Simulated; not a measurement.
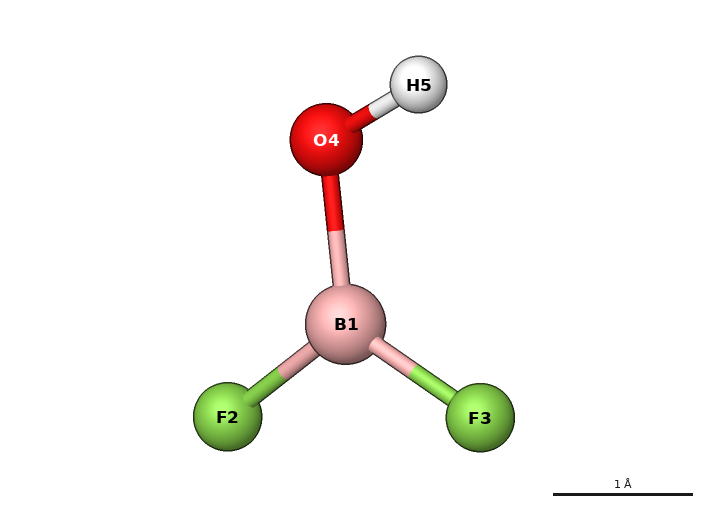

Atoms carry their numbers in the input. The computed structure is the end point of a PBE0-D4/def2-TZVP optimisation.

What is the geometry at O4?

O4 has 2 neighbours (B1 at 1.35, H5 at 0.96 Å); the arrangement is bent.

What is the geometry at B1?

B1 has 3 neighbours (F2 at 1.32, F3 at 1.33, O4 at 1.35 Å); the arrangement is trigonal planar.

Run time: the PBE0-D4/def2-TZVP relaxation behind this (5 atoms in its input) took 6 s (wall time) on 4 threads of Arm Neoverse V1. The host was shared, so the time is rough. The program was a development build.
